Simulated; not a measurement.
# 54Al₂O₃–46SiO₂ (mol %) glass: a cell of the computed structure

A 54Al₂O₃–46SiO₂ (mol %) glass at 2.69 g/cm³. 114 atoms were held at 5000 K as a melt, then quenched to 300 K at 50 K/ps, with the pair potential of Pedone and co-workers (2006). After that cell and atoms were relaxed with PBE. The frame is the periodic cell; solids at its faces reach over the edge.

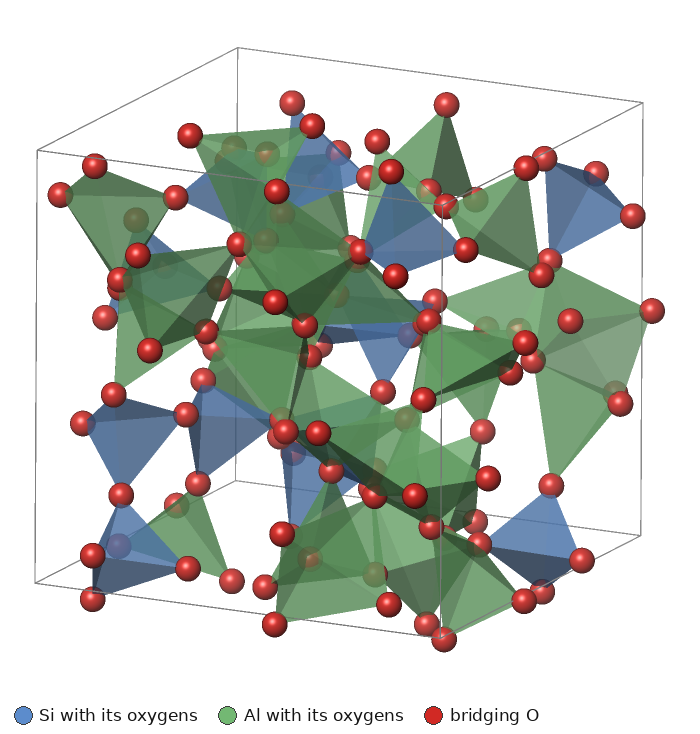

Each solid has a Si or Al atom inside and that atom's oxygens at its corners. All 71 oxygens bridge: they belong to two or more such atoms. Of the 135 pairs of neighbouring polyhedra, 117 share a corner, 17 an edge and 1 a face.

The run (cell relaxation, PBE, Al30Si13O71, 114 atoms, k-mesh 1×1×1, cutoff 420 eV) took 2.9 min on 4 threads of Arm Neoverse V2, shared host.
